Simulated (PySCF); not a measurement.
## Geometry relaxation of GeNH4F (part 1 of 2)

The run: geometry relaxation of GeNH4F. Method and program: RKS PBE0-D4/def2-TZVP, density fitting (PySCF 2.14.0).

The geometry is a transition state displaced along its imaginary mode. The reaction was set up to form F2–H4 and to break Ge1–F2 and N3–H4 (atoms counted from 1 in the order of the input); sticks are drawn by distance alone.

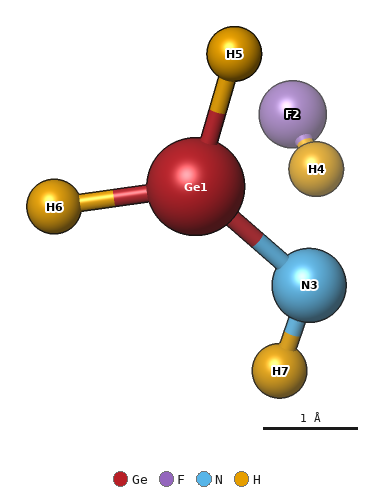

Fig. 1: The structure as given in the input (ball-and-stick view, seen at a tilt; atoms are numbered from 1 in the order of the input). Sticks mark near contacts.

### The input
```python
import json, numpy as np
from pyscf import gto, scf, dft, mp, cc
EV, BOHR = 27.211386245988, 0.529177210903
mol = gto.M(atom="""
Ge -0.778477 -0.223350 0.424165
F 1.903699 -0.488766 -0.154106
N -0.399276 0.613040 -0.984459
H 1.401714 -0.120685 -0.589153
H -0.756765 -1.763096 0.373363
H -1.000125 0.352278 1.828299
H -0.370668 1.630679 -0.898110
""", basis="def2-tzvp", charge=0, spin=0, max_memory=7225, verbose=0)
def mean_field(mol, dm=None):
    mf = dft.RKS(mol, xc="pbe0").density_fit()
    mf.conv_tol = 1e-9; mf.grids.level = 4
    mf.kernel(dm0=dm)
    if not mf.converged: mf = mf.newton().run(mf.mo_coeff, mf.mo_occ)
    assert mf.converged
    return mf
def d4(mol):
    from pyscf.dispersion.dftd4 import DFTD4Dispersion
    real = gto.M(atom=[(mol.atom_pure_symbol(i), mol.atom_coord(i)) for i in range(7)], unit='B', charge=mol.charge, spin=None, basis='def2-svp', verbose=0)
    r = DFTD4Dispersion(real, xc="pbe0", atm=True).get_dispersion(grad=True); return r["energy"], r["gradient"]
def energy_and_gradient(mol, dm=None):
    mf = mean_field(mol, dm); e, g = d4(mol)
    return mf, (mf.e_tot + e) * EV, (mf.nuc_grad_method().kernel()[:7] + g) * EV / BOHR
out = {}
# rational-function steps on a BFGS-updated Hessian; the first Hessian (eV/A^2) comes from GFN2-xTB
H = np.load("h0.npy"); x = mol.atom_coords(unit="A").ravel(); dm = old = None; trust = 0.2; steps = []
for it in range(90):
    mol.set_geom_(x.reshape(-1, 3), unit="A"); mf, e, g = energy_and_gradient(mol, dm); g = g.ravel(); dm = mf.make_rdm1()
    print(f"relax step {it + 1}: E = {e:.6f} eV, largest force component {abs(g).max():.4f} eV/A", flush=True); steps.append([e, x.reshape(-1, 3).tolist(), (-g).reshape(-1, 3).tolist()])
    if abs(g).max() < 0.008: out['converged'] = True; break
    if old is not None:
        s, z = x - old[0], g - old[1]
        if s @ z > 1e-8: H = H + np.outer(z, z) / (s @ z) - np.outer(H @ s, H @ s) / (s @ H @ s)
        trust = max(0.03, trust / 2) if e > old[2] + 1e-4 else min(0.35, trust * 1.3)
    w, V = np.linalg.eigh(H); w = np.maximum(abs(w), 0.08); f = V.T @ g; M = np.diag(np.append(w, 0.0)); M[-1, :-1] = M[:-1, -1] = f
    dx = V @ (-f / (w - np.linalg.eigvalsh(M)[0])); big = np.linalg.norm(dx.reshape(-1, 3), axis=1).max(); dx *= min(1, trust / big)
    old = (x, g, e); x = x + dx
out.update(energy=e, forces=steps[-1][2], positions=steps[-1][1], steps=steps)
out['s2'] = mf.spin_square()[0]; out['nelec'] = mol.nelec
print(f"Total energy {out['energy']:.6f} eV, <S^2> {out['s2']:.4f}")
json.dump(out, open("out.json", "w"), default=float)
```

Command:
```bash
OMP_NUM_THREADS=4 python run.py
```

### What the program printed
```
relax step 1: E = -60777.888664 eV, largest force component 12.7513 eV/A
relax step 2: E = -60778.999996 eV, largest force component 4.9352 eV/A
relax step 3: E = -60779.290106 eV, largest force component 2.0021 eV/A
relax step 4: E = -60779.370514 eV, largest force component 0.6242 eV/A
relax step 5: E = -60779.375302 eV, largest force component 0.3919 eV/A
relax step 6: E = -60779.321538 eV, largest force component 0.9120 eV/A
relax step 7: E = -60779.392644 eV, largest force component 0.5878 eV/A
relax step 8: E = -60779.400128 eV, largest force component 0.3502 eV/A
relax step 9: E = -60779.409721 eV, largest force component 0.2489 eV/A
relax step 10: E = -60779.421659 eV, largest force component 0.3390 eV/A
relax step 11: E = -60779.447336 eV, largest force component 0.4797 eV/A
relax step 12: E = -60779.469739 eV, largest force component 0.6330 eV/A
relax step 13: E = -60779.493537 eV, largest force component 0.3699 eV/A
relax step 14: E = -60779.499919 eV, largest force component 0.6418 eV/A
relax step 15: E = -60779.514444 eV, largest force component 0.5400 eV/A
relax step 16: E = -60779.506268 eV, largest force component 1.0472 eV/A
relax step 17: E = -60779.522296 eV, largest force component 0.7466 eV/A
relax step 18: E = -60779.503143 eV, largest force component 1.1748 eV/A
relax step 19: E = -60779.536216 eV, largest force component 0.3193 eV/A
relax step 20: E = -60779.537023 eV, largest force component 0.3580 eV/A
relax step 21: E = -60779.536680 eV, largest force component 0.2826 eV/A
relax step 22: E = -60779.541720 eV, largest force component 0.3133 eV/A
relax step 23: E = -60779.547216 eV, largest force component 0.1072 eV/A
relax step 24: E = -60779.548569 eV, largest force component 0.1335 eV/A
relax step 25: E = -60779.550483 eV, largest force component 0.2554 eV/A
relax step 26: E = -60779.552761 eV, largest force component 0.1044 eV/A
relax step 27: E = -60779.552773 eV, largest force component 0.1082 eV/A
relax step 28: E = -60779.553520 eV, largest force component 0.0322 eV/A
relax step 29: E = -60779.553604 eV, largest force component 0.0149 eV/A
relax step 30: E = -60779.553680 eV, largest force component 0.0145 eV/A
relax step 31: E = -60779.553718 eV, largest force component 0.0150 eV/A
relax step 32: E = -60779.553764 eV, largest force component 0.0248 eV/A
relax step 33: E = -60779.553816 eV, largest force component 0.0231 eV/A
relax step 34: E = -60779.553895 eV, largest force component 0.0161 eV/A
relax step 35: E = -60779.553954 eV, largest force component 0.0143 eV/A
relax step 36: E = -60779.553990 eV, largest force component 0.0121 eV/A
relax step 37: E = -60779.554011 eV, largest force component 0.0070 eV/A
```

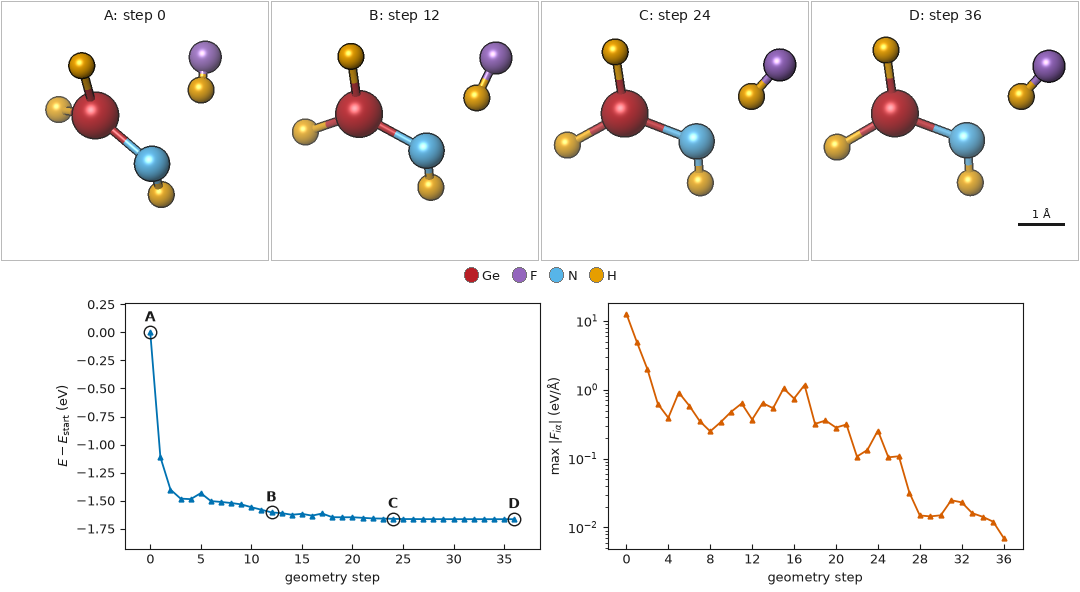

Fig. 2: Frames of the relaxation (ball-and-stick view, seen at a tilt) above the curves, on which the letters mark them (the first geometry is step 0 here and step 1 in the log).

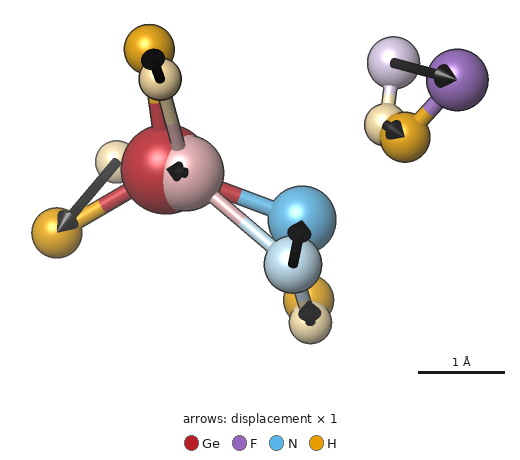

Fig. 3: Start (faint) and end (solid) with the displacements as black arrows, at true length (ball-and-stick view, seen at a tilt). The two geometries are laid on each other by the best rigid fit. Over 36 geometry steps the energy falls by 1.665 eV. Largest force component: 13 eV/Å at the start, 0.007 eV/Å at the end. The atom that moves furthest after the best rigid fit is H6 (1.31 Å). By element the largest moves are H 1.31 Å, F 1.06 Å, N 0.81 Å, Ge 0.28 Å. Distances before and after: F2–H4 0.759 → 0.963 Å, Ge1–N3 1.682 → 1.702 Å, Ge1–H5 1.541 → 1.523 Å, N3–H7 1.022 → 1.015 Å. Among the angles that change: H5–Ge1–H6 114.0° → 116.1°. (Atoms are counted from 1 in the order of the input.)

```
Total energy -60779.554011 eV, <S^2> 0.0000
```

### Trajectory as extended XYZ (Å, eV, eV/Å), 37 frames, from step=1 to step=37
```
7
Properties=species:S:1:pos:R:3:forces:R:3 step=1 energy=-60777.88866
Ge   -0.7785   -0.2233    0.4242   -0.2269  -0.5955   0.8459
F     1.9037   -0.4888   -0.1541   12.7513  -9.2359  10.8614
N    -0.3993    0.6130   -0.9845    0.1770   0.6374  -0.9155
H     1.4017   -0.1207   -0.5892  -12.2868   9.1521 -10.9881
H    -0.7568   -1.7631    0.3734   -0.1220   0.2551  -0.0204
H    -1.0001    0.3523    1.8283   -0.1399   0.0226   0.1231
H    -0.3707    1.6307   -0.8981   -0.1520  -0.2363   0.0938
7
Properties=species:S:1:pos:R:3:forces:R:3 step=2 energy=-60779.00000
Ge   -0.7744   -0.2257    0.4488   -0.0602   0.1293   0.0476
F     1.9860   -0.5123   -0.1638    4.9352  -3.5550   4.1702
N    -0.3830    0.6083   -0.9920    0.0265  -0.0050   0.0283
H     1.4298   -0.1040   -0.6487   -4.7464   3.5317  -4.2819
H    -0.7952   -1.7465    0.3852   -0.0367  -0.0688   0.0163
H    -1.0651    0.3597    1.8442   -0.0734  -0.0026  -0.0237
H    -0.3977    1.6203   -0.8737   -0.0442  -0.0300   0.0436
7
Properties=species:S:1:pos:R:3:forces:R:3 step=3 energy=-60779.29011
Ge   -0.7852   -0.2215    0.4782   -0.0549  -0.0406   0.0585
F     2.0439   -0.5313   -0.2260    2.0021  -1.3949   1.5424
N    -0.3251    0.6030   -0.9498    0.0235   0.0901   0.0973
H     1.4552   -0.0978   -0.7451   -1.9554   1.3670  -1.5801
H    -0.7932   -1.7535    0.4362    0.0055   0.1170   0.0335
H    -1.2109    0.3846    1.8372   -0.0224  -0.0444  -0.1312
H    -0.3827    1.6153   -0.8295    0.0013  -0.0948  -0.0197
7
Properties=species:S:1:pos:R:3:forces:R:3 step=4 energy=-60779.37051
Ge   -0.7859   -0.2029    0.5115   -0.0357   0.2240   0.0559
F     2.0550   -0.6028   -0.2987    0.6063  -0.4105   0.2286
N    -0.2648    0.6273   -0.8929   -0.0078   0.0516   0.1111
H     1.4394   -0.1480   -0.8320   -0.6242   0.4257  -0.2185
H    -0.7212   -1.7197    0.4932    0.0110  -0.1251   0.0341
H    -1.3471    0.4044    1.8225    0.0063  -0.0538  -0.1767
H    -0.3781    1.6372   -0.7972    0.0436  -0.1120  -0.0345
7
Properties=species:S:1:pos:R:3:forces:R:3 step=5 energy=-60779.37530
Ge   -0.7938   -0.1811    0.5554    0.2348  -0.2504  -0.3583
F     2.0399   -0.6334   -0.3936    0.0362   0.0353  -0.3291
N    -0.2665    0.6112   -0.8647    0.1022  -0.3826  -0.0444
H     1.3956   -0.1618   -0.9146   -0.0846  -0.0571   0.3919
H    -0.7510   -1.7104    0.5864   -0.0074   0.1001  -0.0203
H    -1.3049    0.4539    1.8309   -0.2239   0.2111   0.3411
H    -0.3300    1.6163   -0.7941   -0.0578   0.3439   0.0188
7
Properties=species:S:1:pos:R:3:forces:R:3 step=6 energy=-60779.32154
Ge   -0.7785   -0.1587    0.5834   -0.3437  -0.0877   0.4759
F     2.0487   -0.6711   -0.4428   -0.2106   0.1371  -0.7331
N    -0.1440    0.6001   -0.8211   -0.2375   0.2161   0.2707
H     1.3869   -0.2100   -0.9843    0.3003  -0.1888   0.9120
H    -0.5820   -1.7036    0.7117   -0.1123   0.6328   0.0162
H    -1.6404    0.5290    1.7652    0.5855  -0.4614  -0.8230
H    -0.3093    1.6101   -0.8083    0.0191  -0.2483  -0.1189
7
Properties=species:S:1:pos:R:3:forces:R:3 step=7 energy=-60779.39264
Ge   -0.7724   -0.1597    0.5685   -0.1370   0.0082   0.2139
F     2.0353   -0.6927   -0.4208   -0.1496   0.0915  -0.5089
N    -0.1969    0.6225   -0.8385   -0.0199   0.1655   0.0186
H     1.3788   -0.2190   -0.9399    0.1489  -0.0678   0.5878
H    -0.6526   -1.6839    0.6404    0.0020   0.1156   0.0229
H    -1.4719    0.4946    1.7977    0.1078  -0.1100  -0.2768
H    -0.3380    1.6340   -0.8036    0.0478  -0.2027  -0.0582
7
Properties=species:S:1:pos:R:3:forces:R:3 step=8 energy=-60779.40013
Ge   -0.8037   -0.1539    0.5459    0.1617   0.1963  -0.2494
F     2.0338   -0.6720   -0.3377    0.1591  -0.0715  -0.2737
N    -0.1858    0.5725   -0.8843   -0.0971  -0.2470   0.2745
H     1.3895   -0.2074   -0.8696   -0.1230   0.0218   0.3503
H    -0.7177   -1.6689    0.6639   -0.0106  -0.0376   0.0075
H    -1.4577    0.5476    1.7525   -0.0367   0.0084  -0.0831
H    -0.2764    1.5827   -0.8750   -0.0527   0.1295  -0.0263
7
Properties=species:S:1:pos:R:3:forces:R:3 step=9 energy=-60779.40972
Ge   -0.7819   -0.1444    0.5472    0.0717  -0.0720  -0.0892
F     2.0332   -0.6872   -0.3293    0.0452  -0.0395  -0.2489
N    -0.2078    0.5679   -0.8935    0.0721   0.1668  -0.0909
H     1.3666   -0.2289   -0.8391   -0.0325   0.0679   0.2421
H    -0.6502   -1.6531    0.6933   -0.0084  -0.0363   0.0240
H    -1.4343    0.5694    1.7249   -0.1752   0.1126   0.1722
H    -0.3389    1.5804   -0.9171    0.0273  -0.1995  -0.0100
7
Properties=species:S:1:pos:R:3:forces:R:3 step=10 energy=-60779.42166
Ge   -0.7739   -0.1067    0.5671   -0.1375   0.1228   0.0328
F     2.0320   -0.7873   -0.3951   -0.1263   0.0481  -0.3390
N    -0.1693    0.5903   -0.8656    0.2018  -0.2243  -0.0995
H     1.3602   -0.2962   -0.8729    0.1025   0.0181   0.3332
H    -0.6984   -1.6085    0.7273    0.0545  -0.2080   0.0183
H    -1.4844    0.6157    1.7154   -0.0757   0.0873   0.0772
H    -0.2721    1.5971   -0.8993   -0.0188   0.1560  -0.0233
7
Properties=species:S:1:pos:R:3:forces:R:3 step=11 energy=-60779.44734
Ge   -0.7781   -0.0510    0.6136   -0.3204   0.2605   0.0636
F     2.0693   -0.8716   -0.4842   -0.3573   0.1933  -0.4420
N    -0.0837    0.5274   -0.8422   -0.0716   0.1716   0.1314
H     1.3568   -0.3590   -0.9016    0.3437  -0.1611   0.4797
H    -0.7389   -1.5469    0.9087    0.1138   0.0301  -0.0060
H    -1.6099    0.7699    1.6526    0.2256  -0.1576  -0.2930
H    -0.2071    1.5345   -0.9821    0.0660  -0.3364   0.0660
7
Properties=species:S:1:pos:R:3:forces:R:3 step=12 energy=-60779.46974
Ge   -0.8152   -0.0632    0.6056   -0.2465   0.1121   0.1942
F     2.1029   -0.8583   -0.5579   -0.6046   0.3986  -0.4647
N    -0.0326    0.5276   -0.7950   -0.0723  -0.1852   0.2081
H     1.3512   -0.3107   -0.8882    0.6330  -0.4034   0.4982
H    -0.6880   -1.5484    0.9129    0.0221  -0.0226   0.0416
H    -1.7290    0.7379    1.5897    0.2457  -0.1766  -0.3139
H    -0.1712    1.5211   -0.9144    0.0227   0.2774  -0.1641
7
Properties=species:S:1:pos:R:3:forces:R:3 step=13 energy=-60779.49354
Ge   -0.8452   -0.0531    0.6068    0.1147  -0.2609   0.0694
F     2.1206   -0.8441   -0.5613   -0.3545   0.2586  -0.2555
N    -0.0583    0.4872   -0.8060    0.0692   0.0958   0.0198
H     1.3548   -0.3062   -0.8434    0.3699  -0.3040   0.2351
H    -0.6565   -1.5298    0.9799   -0.0665   0.1963  -0.0231
H    -1.7192    0.7762    1.5546   -0.0844   0.0270  -0.0081
H    -0.1709    1.4795   -0.9924   -0.0482  -0.0133  -0.0379
```

Run time: the PBE0-D4/def2-TZVP run behind this (7 atoms in its input) needed 3 min on 4 threads of virtual AMD Turin. The host was shared with other jobs.
